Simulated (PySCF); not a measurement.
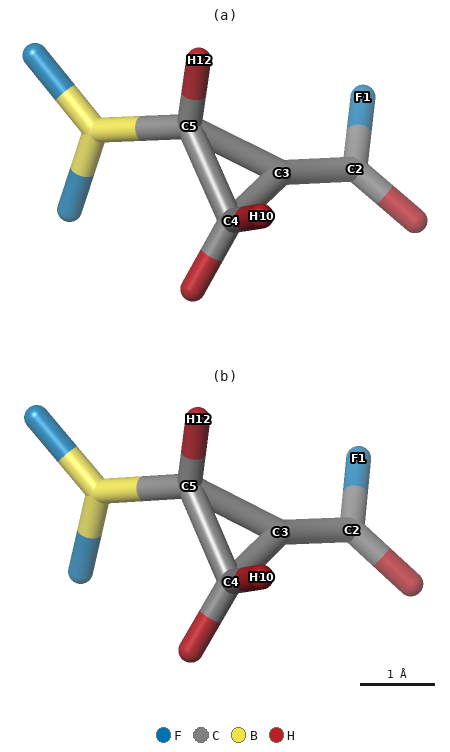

The structure of C4H4BF3 before (top) and after (bottom) a relaxation, at one scale.

A stick model, seen from a free direction.

The start comes from GFN2-xTB.

Method: PySCF 2.14.0, density-fitted response routines, PBE0-D3(BJ)/def2-SVP geometry optimisation, gas phase. 

### Summarise the run.

An F atom moves most after the best rigid fit: 0.16 Å. By element the largest moves are F 0.16 Å, H 0.08 Å, C 0.05 Å, B 0.04 Å. Some distances before and after: C–F 1.349 → 1.332 Å, C–H 1.080 → 1.095 Å, C–C 1.305 → 1.317 Å, C–C 1.486 → 1.476 Å. Bond angles that change, for instance: C–C–B 119.7° → 116.6°, F–B–F 114.4° → 116.9°. After 13 geometry steps the energy has fallen by 4.13 kJ/mol. Largest force component: 1 eV/Å at the start, 0.018 eV/Å at the end. The run took about 2.3 core-minutes on a shared host.
